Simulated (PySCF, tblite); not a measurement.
**C4H10GeS3: geometry, infrared bands and NMR shifts**

Aim: predict the infrared bands and NMR shifts of C4H10GeS3 (`CS[C@H]1CS[CH2][GeH2][S]1`).

The runs use tblite 0.8.0 and PySCF 2.14.0, with density-fitted response routines of our own; the level of theory stands in each step. All values are computed, except where a source is named. Atoms count from 0, in the outputs and in this text.

## Step 1: Starting geometry

18 atoms, charge 0, multiplicity 1; geometry from: force field or distance geometry start.

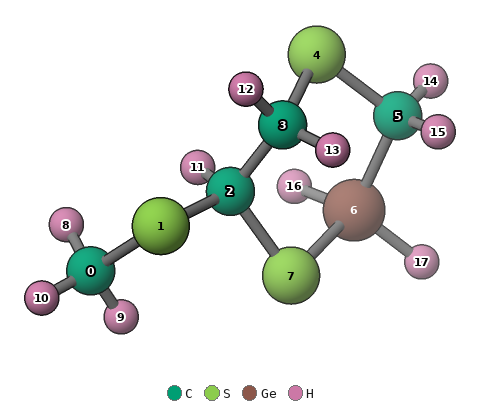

As it starts; carbon teal, sulfur green, germanium brown, hydrogen pink, atoms numbered; sticks join atoms by distance.

## Step 2: Optimising the geometry with GFN2-xTB

Job settings and geometry (Å):

```
{"job": {"kind": "relax", "xc": "GFN2-xTB", "basis": "xTB"}, "charge": 0, "multiplicity": 1}
C      3.203600    -0.580400     0.278400
S      2.388700     0.840200    -0.557200
C      0.687000     0.348200    -0.128600
C     -0.237300     1.593000    -0.253600
S     -1.677100     1.475200     0.892100
C     -2.675000     0.348200    -0.143700
Ge    -1.768500    -1.359400    -0.282900
S      0.171300    -0.964600    -1.287500
H      2.984200    -0.559100     1.368800
H      2.834600    -1.535100    -0.151100
H      4.289100    -0.507800     0.130600
H      0.653500    -0.034100     0.913200
H      0.320400     2.493300     0.074700
H     -0.561000     1.746800    -1.296600
H     -3.661300     0.206800     0.341600
H     -2.825100     0.779900    -1.140400
H     -1.514300    -1.934600     1.140600
H     -2.621400    -2.350100    -1.123400
```

Run with:

```bash
> OMP_NUM_THREADS=1 python probes_run.py task.json out
```

One launch serves the whole session: the jobs run in the order shown.

Standard output:

```text
step      E/eV     max force
  0    -689.10014    1.216
  1    -689.20154    0.667
  2    -689.25335    0.395
  3    -689.26249    0.265
  4    -689.27260    0.184
  5    -689.27606    0.174
  6    -689.27993    0.186
  7    -689.28251    0.165
  8    -689.28606    0.135
  9    -689.28916    0.132
 10    -689.29125    0.105
 11    -689.29228    0.081
 12    -689.29307    0.062
 13    -689.29395    0.073
 14    -689.29483    0.075
 15    -689.29555    0.072
 16    -689.29606    0.050
 17    -689.29644    0.045
 18    -689.29678    0.045
 19    -689.29713    0.067
 20    -689.29750    0.067
 21    -689.29786    0.047
 22    -689.29819    0.045
 23    -689.29850    0.045
 24    -689.29885    0.052
 25    -689.29923    0.054
 26    -689.29957    0.041
 27    -689.29980    0.033
 28    -689.29998    0.030
 29    -689.30013    0.034
 30    -689.30028    0.033
 31    -689.30041    0.027
 32    -689.30053    0.023
 33    -689.30064    0.030
 34    -689.30079    0.033
 35    -689.30096    0.032
 36    -689.30114    0.031
 37    -689.30130    0.031
 38    -689.30144    0.036
 39    -689.30160    0.035
 40    -689.30177    0.034
 41    -689.30194    0.031
 42    -689.30210    0.026
 43    -689.30226    0.034
 44    -689.30244    0.052
 45    -689.30266    0.053
 46    -689.30288    0.045
 47    -689.30306    0.029
 48    -689.30320    0.027
 49    -689.30334    0.030
 50    -689.30348    0.033
 51    -689.30361    0.027
 52    -689.30369    0.021
 53    -689.30374    0.018
 54    -689.30380    0.018
 55    -689.30385    0.020
 56    -689.30389    0.017
 57    -689.30392    0.015
 58    -689.30394    0.014
 59    -689.30397    0.016
 60    -689.30401    0.018
 61    -689.30405    0.016
 62    -689.30408    0.015
 63    -689.30412    0.014
 64    -689.30416    0.023
 65    -689.30422    0.027
 66    -689.30429    0.021
 67    -689.30436    0.018
 68    -689.30440    0.017
 69    -689.30445    0.020
 70    -689.30450    0.020
 71    -689.30455    0.017
 72    -689.30459    0.013
 73    -689.30462    0.011
 74    -689.30465    0.014
 75    -689.30468    0.012
 76    -689.30471    0.013
 77    -689.30475    0.011
 78    -689.30477    0.012
 79    -689.30479    0.012
 80    -689.30481    0.011
 81    -689.30483    0.013
 82    -689.30485    0.014
 83    -689.30487    0.012
 84    -689.30489    0.011
 85    -689.30490    0.009
```

Along the way: (not every step is listed)

```
step  energy from step 0 (eV)  largest force (eV/Å)
   0                   0.0000                1.2156
   1                  -0.1014                0.6666
   2                  -0.1532                0.3948
   3                  -0.1623                0.2647
   4                  -0.1725                0.1835
   5                  -0.1759                0.1741
   6                  -0.1798                0.1863
   7                  -0.1824                0.1654
   8                  -0.1859                0.1348
  15                  -0.1954                0.0720
  22                  -0.1980                0.0449
  29                  -0.2000                0.0342
  36                  -0.2010                0.0313
  43                  -0.2021                0.0343
  50                  -0.2033                0.0328
  57                  -0.2038                0.0147
  64                  -0.2040                0.0232
  71                  -0.2044                0.0168
  78                  -0.2046                0.0116
  80                  -0.2047                0.0110
  81                  -0.2047                0.0133
  82                  -0.2047                0.0138
  83                  -0.2047                0.0122
  84                  -0.2047                0.0110
  85                  -0.2048                0.0086
```

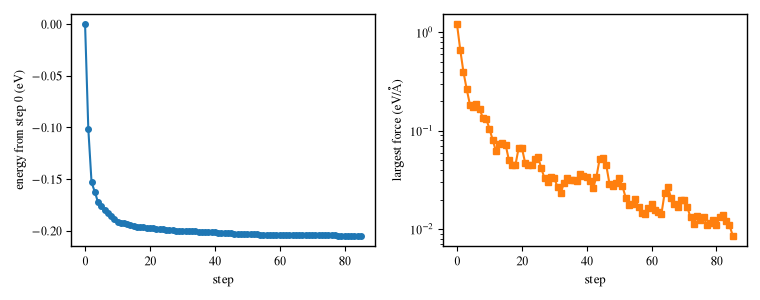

Energy and largest force along the relaxation.

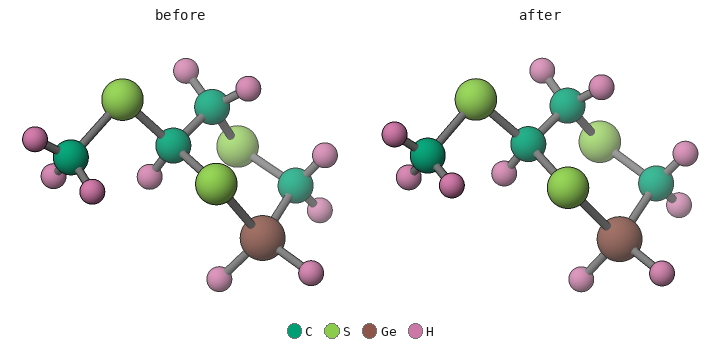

Before and after, at one scale.

Close pairs (by a distance rule), those that changed most:

```
   bond  before (Å)  after (Å)  change (Å)
 C5–Ge6       1.938      1.987      +0.049
Ge6–H17       1.554      1.507      -0.047
Ge6–H16       1.556      1.512      -0.044
  C2–C3       1.555      1.513      -0.042
  C2–S7       1.825      1.853      +0.028
  C0–S1       1.839      1.812      -0.027
  C0–H8       1.112      1.087      -0.026
  C3–S4       1.844      1.819      -0.025
```

The final coordinates are the input of the step that follows.

## Step 3: Infrared spectrum with GFN2-xTB

Job settings and geometry (Å):

```
{"job": {"kind": "ir", "xc": "GFN2-xTB", "basis": "xTB"}, "charge": 0, "multiplicity": 1}
C      3.240422    -0.610938     0.214911
S      2.392634     0.861375    -0.413995
C      0.674917     0.390398    -0.026966
C     -0.219931     1.595310    -0.218895
S     -1.745191     1.529213     0.769156
C     -2.732165     0.352226    -0.213175
Ge    -1.800249    -1.402681    -0.242263
S      0.194670    -1.036031    -1.108654
H      3.075322    -0.693932     1.285681
H      2.863423    -1.484586    -0.309034
H      4.295891    -0.473296     0.007202
H      0.659446     0.048892     1.010588
H      0.297574     2.488525     0.135669
H     -0.480507     1.730330    -1.269362
H     -3.691714     0.290403     0.293392
H     -2.884551     0.773941    -1.206567
H     -1.675897    -1.915188     1.174603
H     -2.472854    -2.437644    -1.107278
```

Standard output:

```text
mode    cm-1     km/mol
  1      49.3      1.60
  2      56.2      3.39
  3     105.2      1.90
  4     140.0      1.62
  5     154.9      2.07
  6     162.2      5.54
  7     182.4      7.06
  8     205.8      0.67
  9     280.7      0.21
 10     316.8      0.87
 11     365.4      9.53
 12     393.9     37.48
 13     421.8     21.15
 14     535.0      6.03
 15     593.9    115.50
 16     600.9     48.60
 17     630.3     67.23
 18     696.7     46.51
 19     717.0     28.46
 20     734.9     19.53
 21     737.7    106.02
 22     757.9      5.18
 23     785.8    195.05
 24     874.5     25.15
 25     948.0      8.96
 26     951.8      3.26
 27    1031.9     13.63
 28    1055.7      3.89
 29    1108.1      9.91
 30    1121.5      5.62
 31    1142.0     34.29
 32    1202.3      3.88
 33    1251.7      2.60
 34    1312.1      0.59
 35    1397.3      1.80
 36    1423.6      6.69
 37    1440.6      7.90
 38    1443.4     10.04
 39    1889.7    217.31
 40    1970.8    471.62
 41    2921.1      6.61
 42    2953.8     10.03
 43    2977.6      6.65
 44    2984.7      3.18
 45    3008.6      4.72
 46    3020.5      4.87
 47    3031.8      5.18
 48    3067.1      1.84
```

Which atoms move in the most intense modes:

```
cm⁻¹  km/mol                                 atoms
 594   115.5                              H16 59 %
 601    48.6            C5 30 %, H17 25 %, C2 15 %
 630    67.2            C2 32 %, H17 28 %, S7 16 %
 697    46.5             C5 42 %, S4 14 %, C3 11 %
 738   106.0  C5 24 %, H15 14 %, C0 14 %, H16 13 %
 786   195.1                    H16 50 %, H17 45 %
1890   217.3                    H16 68 %, H17 31 %
1971   471.6                    H17 67 %, H16 31 %
```

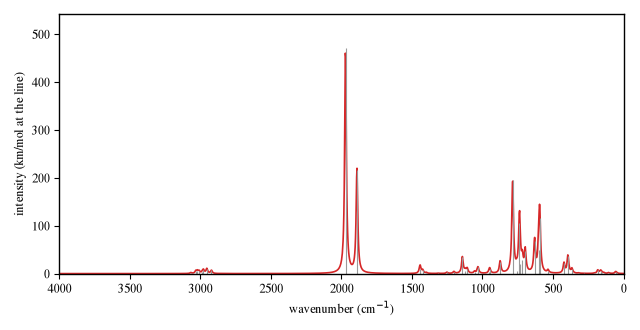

The infrared spectrum from these modes, unscaled. Lines are broadened to a width of 14 cm⁻¹ (Lorentzian).

## Step 4: Nuclear shieldings: PBE0/pcSseg-1

The job, as its differences from that of step 3:

```diff
@@ -1,2 +1,2 @@
-{"job": {"kind": "ir", "xc": "GFN2-xTB", "basis": "xTB"}, "charge": 0, "multiplicity": 1}
+{"job": {"kind": "nmr", "xc": "PBE0", "basis": "pcSseg-1"}, "charge": 0, "multiplicity": 1}
 C      3.240422    -0.610938     0.214911
```

With the program's defaults for keys left out, this is: GIAO PBE0/pcSseg-1 NMR shielding, non-relativistic, gas phase.

Standard output:

```text
coarse grid: 71808 points
cycle   1  E = -3428.8051018376  dE =  1.646e-01  |g| = 8.992e-01  |ddm| = 4.152e+00
cycle   2  E = -3428.7789639796  dE =  2.614e-02  |g| = 9.395e-01  |ddm| = 1.182e+00
cycle   3  E = -3428.8734429211  dE = -9.448e-02  |g| = 1.071e-01  |ddm| = 7.509e-01
cycle   4  E = -3428.8751738830  dE = -1.731e-03  |g| = 4.790e-02  |ddm| = 1.566e-01
cycle   5  E = -3428.8757456882  dE = -5.718e-04  |g| = 1.003e-02  |ddm| = 6.134e-02
cycle   6  E = -3428.8757715927  dE = -2.590e-05  |g| = 2.579e-03  |ddm| = 1.538e-02
cycle   7  E = -3428.8757733482  dE = -1.756e-06  |g| = 6.936e-04  |ddm| = 4.406e-03
final grid: 146832 points
cycle   8  E = -3428.8758612529  dE = -5.834e-08  |g| = 8.005e-04  |ddm| = 2.960e-03
cycle   9  E = -3428.8758611575  dE =  9.543e-08  |g| = 9.939e-04  |ddm| = 2.398e-03
cycle  10  E = -3428.8758614247  dE = -2.672e-07  |g| = 8.032e-05  |ddm| = 1.328e-03
cycle  11  E = -3428.8758614260  dE = -1.336e-09  |g| = 1.621e-05  |ddm| = 9.330e-05
cycle  12  E = -3428.8758614261  dE = -6.639e-11  |g| = 5.591e-06  |ddm| = 2.132e-05
converged SCF energy = -3428.8758614261

GIAO shielding tensors (ppm)
atom      isotropic    diamagn.    paramagn.     s11        s22        s33       span
  0 C      166.056     250.642     -84.587    147.888    163.458    186.821     38.933
  1 S      461.336    1056.429    -595.093    267.250    397.288    719.470    452.220
  2 C      123.015     251.271    -128.256    106.402    115.910    146.733     40.331
  3 C      141.561     247.983    -106.422    127.914    139.488    157.280     29.366
  4 S      477.716    1055.437    -577.721    343.092    418.673    671.383    328.291
  5 C      165.657     253.915     -88.258    153.818    164.910    178.242     24.424
  6 Ge    1428.424    2755.230   -1326.806   1322.230   1456.441   1506.601    184.371
  7 S      581.183    1057.807    -476.624    396.783    507.356    839.410    442.627
  8 H       29.555      29.930      -0.375     24.629     27.120     36.916     12.287
  9 H       28.781      30.384      -1.603     22.765     29.874     33.705     10.940
 10 H       29.755      27.718       2.037     24.473     26.227     38.565     14.092
 11 H       27.690      32.600      -4.910     22.604     30.001     30.464      7.860
 12 H       28.874      30.160      -1.286     21.656     30.123     34.843     13.187
 13 H       28.631      30.456      -1.825     24.958     28.830     32.105      7.147
 14 H       30.094      29.645       0.449     24.598     27.212     38.471     13.872
 15 H       29.234      29.922      -0.687     24.171     27.497     36.035     11.864
 16 H       26.671      28.640      -1.969     20.312     22.016     37.685     17.372
 17 H       26.868      28.479      -1.611     20.146     20.694     39.763     19.617
```

It took 56 s on 1 thread of Arm Neoverse V1, shared host; peak memory 1.1 GiB.

The references, computed at this level on geometries of the same kind, shield at (ppm): 1H TMS 31.72, 13C TMS 186.9, 33S CS2 504, 73Ge GeMe4 1331. Their shielding less the atom's gives the shift. The references are single molecules in the gas phase. Atoms listed in one row are averaged.

```
      atoms                                                   environment  σ (ppm)  δ (ppm)
         C2                                          sp3 CH bonded to 2 S    123.0     63.9
         C3                                           sp3 CH2 bonded to S    141.6     45.4
         C5                                    sp3 CH2 bonded to Ge and S    165.7     21.3
         C0                                     methyl carbon bonded to S    166.1     20.9
        H16  hydrogen on a germanium bonded to C, S, in a 6-membered ring    26.67     5.05
        H17  hydrogen on a germanium bonded to C, S, in a 6-membered ring    26.87     4.85
        H11                           hydrogen on an sp3 CH bonded to 2 S    27.69     4.03
        H13                            hydrogen on an sp3 CH2 bonded to S    28.63     3.09
        H12                            hydrogen on an sp3 CH2 bonded to S    28.87     2.84
        H15                     hydrogen on an sp3 CH2 bonded to Ge and S    29.23     2.48
H8, H9, H10                       hydrogen on a methyl carbon bonded to S    29.36     2.35
        H14                     hydrogen on an sp3 CH2 bonded to Ge and S    30.09     1.62
         S1                                                sulfide sulfur      461       42
         S4                                                sulfide sulfur      478       26
         S7                  sulfur bonded to C, Ge, in a 6-membered ring      581      -77
        Ge6           germanium bonded to C, S, 2 H, in a 6-membered ring     1428      -97
```

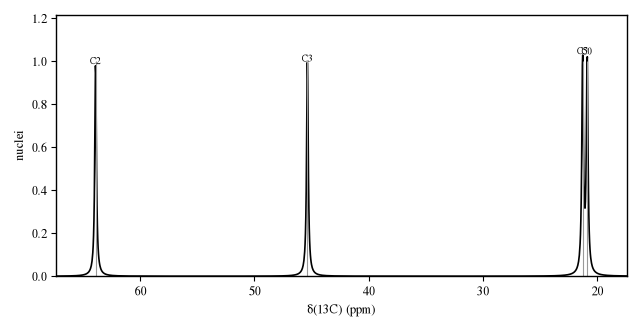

13C lines at the computed shifts, without couplings. Lines are broadened to a width of 0.17 ppm (Lorentzian).

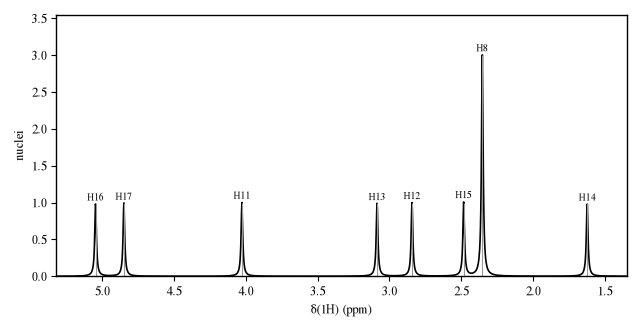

1H lines at the computed shifts, without couplings. Lines are broadened to a width of 0.01 ppm (Lorentzian).

The run also stored atomic charges by several schemes (e):

```
atoms  Mulliken    IAO  Hirshfeld  ESP fit
   C0     -0.37  -0.51      -0.12    -0.33
   S1      0.03   0.09       0.00    -0.16
   C2     -0.47  -0.26      -0.04    -0.09
   C3     -0.24  -0.35      -0.09    -0.39
   S4      0.00   0.09       0.00    -0.14
   C5     -0.56  -0.60      -0.16    -0.49
  Ge6      0.36   0.57       0.31     0.35
   S7     -0.14  -0.18      -0.10    -0.22
```

IAO charges:

C0 -0.51; S1 0.09; C2 -0.26; C3 -0.35; S4 0.09; C5 -0.60; Ge6 0.57; S7 -0.18; H8 0.15; H9 0.16; H10 0.17; H11 0.16; H12 0.17; H13 0.16; H14 0.17; H15 0.16; H16 -0.09; H17 -0.08

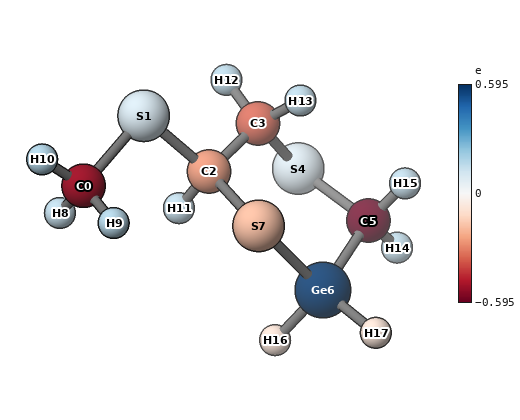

IAO charges, as colours on the atoms.

Mayer bond orders: C0–S1 0.99, S1–C2 1.00, C2–C3 0.94, C3–S4 1.02, S4–C5 0.97, C5–Ge6 0.89, Ge6–S7 0.99, S7–C2 0.96.

Ring of atoms C2, C3, S4, C5, Ge6, S7: NICS(0) -2.3, NICS(1) -1.5, NICS(1)zz 7.4 ppm (means of both faces).

## Step 5: What came out

| quantity | value |
| --- | --- |
| strongest single infrared mode (GFN2-xTB) | 1971 cm⁻¹, 472 km/mol |
| zero-point energy (GFN2-xTB) | 78.8 kcal/mol |
| 13C shifts against TMS (PBE0/pcSseg-1) | 63.9, 45.4, 21.3, 20.9 ppm |
| 1H shifts against TMS (PBE0/pcSseg-1, means over atoms taken as alike) | 5.05, 4.85, 4.03, 3.09, 2.84, 2.48, 2.35, 1.62 ppm |
| 33S shifts against CS2 (PBE0/pcSseg-1) | 42, 26, -77 ppm |
| 73Ge shifts against GeMe4 (PBE0/pcSseg-1) | -97 ppm |

The optimisation took 85 steps and gained 0.205 eV; among the close pairs (by a distance rule), C5–Ge6 changed most, from 1.938 to 1.987 Å. No mode is imaginary among the 48: a minimum at this level. The strongest single mode, at 1971 cm⁻¹, moves mainly H17. Unscaled tight-binding wavenumbers are off by several per cent, some by more. Its intensities can rank the bands wrongly. Spin-orbit coupling is left out, which matters for shieldings and couplings at and beside the heavy atoms.
